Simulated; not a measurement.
## Energy and gradient calculation of SnBr$_{4}$

System: SnBr$_{4}$, SMILES [Br][Sn]([Br])([Br])[Br].
Method: r2SCAN/x2c-TZVPall, RKS, sfX2C.

The geometry comes from this level: PBE0-D4/def2-TZVP. Figures and captions count atoms from 1; the log counts them from 0 in places.

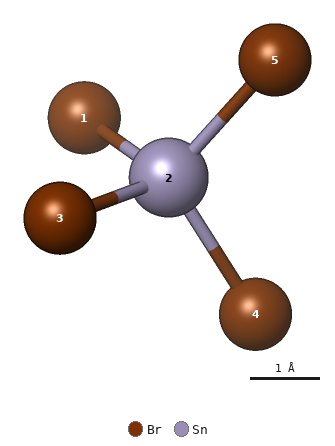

*The input geometry (ball-and-stick view, seen at a tilt; atoms are numbered from 1 in the order of the input). Sticks mark near contacts.*

Bond lengths as drawn: Br–Sn 2.45 Å.

Input file
```yaml
crystal:
  periodic: [false, false, false]
  atoms:
    - {symbol: Br, position_ang: [-1.112740, 0.012410, 2.177700]}
    - {symbol: Sn, position_ang: [-0.000040, 0.000010, 0.000030]}
    - {symbol: Br, position_ang: [2.068690, -1.295650, 0.148990]}
    - {symbol: Br, position_ang: [-1.477800, -1.012430, -1.664820]}
    - {symbol: Br, position_ang: [0.521880, 2.295660, -0.661890]}
basis:
  gaussian:
    orbitals: x2c-TZVPall.json
hamiltonian:
  xc: r2scan
output: {forces: true, orbitals: {seedname: orbitals}}
```

Launch command:
```bash
dft run run.yaml --threads 1 --pin off --max-ram 3480MiB --events-out events.jsonl --progress --plain --runs-dir runs
```

Log
```
Functional definition: r2SCAN
  name "r2SCAN"
  parameter k0 = 0.174
  parameter k1 = 0.065
  parameter a1 = 4.9479
  exchange = r2scan_x(k0 = k0, k1 = k1, a1 = a1)
  correlation = r2scan_c
2080 factors; their error is unknown
mean field evaluation 1: about -451759.8077 eV, gradient 2.0e1 eV
mean field evaluation 2: about -451758.7071 eV, gradient 3.0e1 eV
mean field evaluation 4: about -451760.6699 eV, gradient 1.4e0 eV
mean field evaluation 8: about -451760.6457 eV, gradient 7.9e-2 eV
mean field -451760.64571935 eV, -16601.8975158223 hartree, gradient 3.6e-5 eV, S^2 0.000000; 0 other end points of the search recorded, 0 dependent functions left out
the calculation of the forces begins
reference -451760.64572995 eV, -16601.8975162120 hartree; 95, 95 occupied and 157, 157 virtual orbitals, 2080 factors
Total energy: -451760.64572995 eV, -16601.8975162120 hartree
Relativity: scalar
Atom 0 at    -1.112740     0.012410     2.177700 Å, force    -0.054922     0.000630     0.107406 eV/Å
Atom 1 at    -0.000040     0.000010     0.000030 Å, force     0.000233    -0.000047    -0.000166 eV/Å
Atom 2 at     2.068690    -1.295650     0.148990 Å, force     0.101974    -0.063893     0.007402 eV/Å
Atom 3 at    -1.477800    -1.012430    -1.664820 Å, force    -0.072949    -0.049910    -0.082054 eV/Å
Atom 4 at     0.521880     2.295660    -0.661890 Å, force     0.025664     0.113220    -0.032588 eV/Å
Dipole moment:    -0.000050     0.000013     0.000037 e Å
```

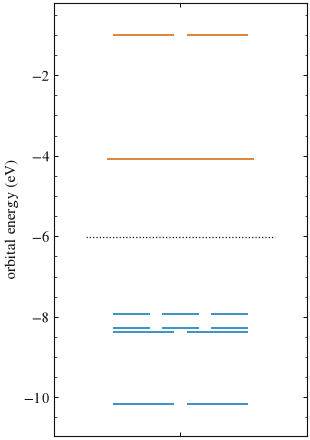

*Orbital energies near the frontier; the dotted line parts filled from empty levels, and levels within 0.02 eV of each other stand side by side.*

Highest filled −7.93 eV, lowest empty −4.08 eV, 3.85 eV apart.

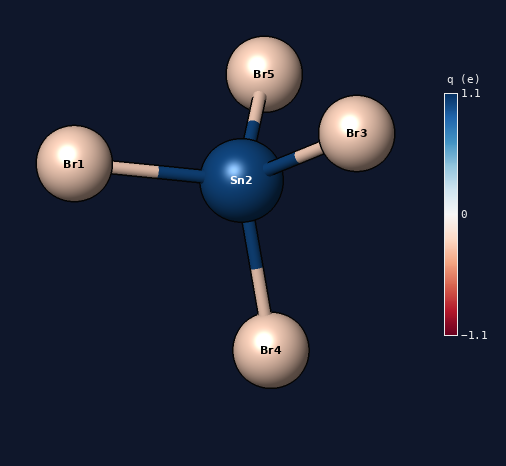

*Mulliken charges, as the colour of each atom (ball-and-stick view, seen at a tilt; atoms are numbered from 1 in the order of the input; Mulliken charges depend strongly on the basis).*

By element: Br −0.25 and Sn +1.01 e.

Results in brief

```json
{"quantity": "outcome", "value": "converged"}
{"quantity": "total energy", "value": "−16601.897516 hartree"}
{"quantity": "basis functions", "value": "252"}
{"quantity": "largest force", "value": "0.121 eV/Å"}
{"quantity": "SCF solution under orbital rotations", "value": "stable"}
{"quantity": "HOMO", "value": "−7.93 eV"}
{"quantity": "LUMO", "value": "−4.08 eV"}
{"quantity": "dipole moment", "value": "0.00 D"}
{"quantity": "hardware", "value": "1 thread of Arm Neoverse V1, 24 GiB of memory available, shared host"}
{"quantity": "wall time", "value": "41 s"}
{"quantity": "peak memory", "value": "0.55 GiB"}
```
